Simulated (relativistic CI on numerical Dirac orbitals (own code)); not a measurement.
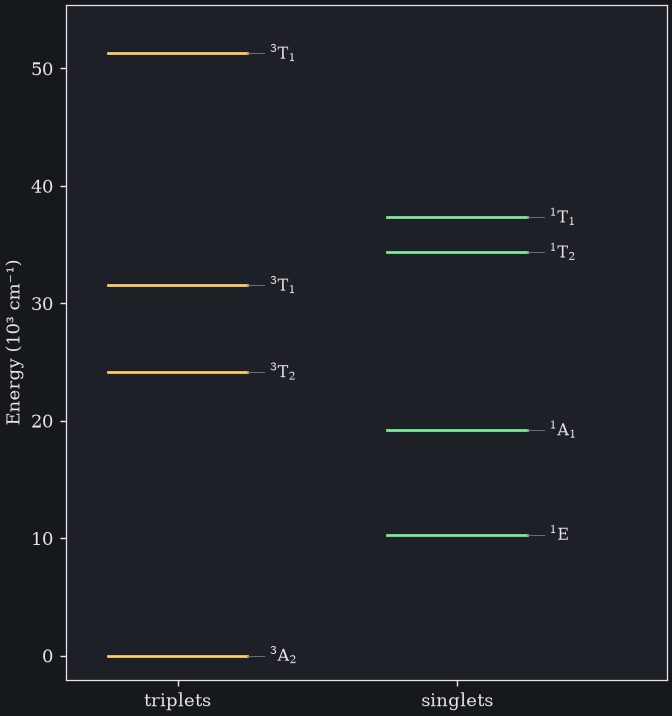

Terms of a d⁸ ion in a cubic field. Parametric ligand-field model of a d shell (Racah B and C, crystal field, no spin-orbit coupling), computed by exact diagonalisation.

**Which cubic field and Racah parameters give this ladder?**

Octahedral, |10Dq| = 24,150 cm⁻¹, B = 690 cm⁻¹, C = 2,450 cm⁻¹. The ground term is ³A₂, with 2.0 electrons in the e pair. Lowest spin-allowed bands: ³T₂ at 24,200 cm⁻¹, ³T₁ at 31,500 cm⁻¹ and ³T₁ at 51,300 cm⁻¹. Lowest spin-forbidden terms: ¹E at 10,300 cm⁻¹ and ¹A₁ at 19,200 cm⁻¹.
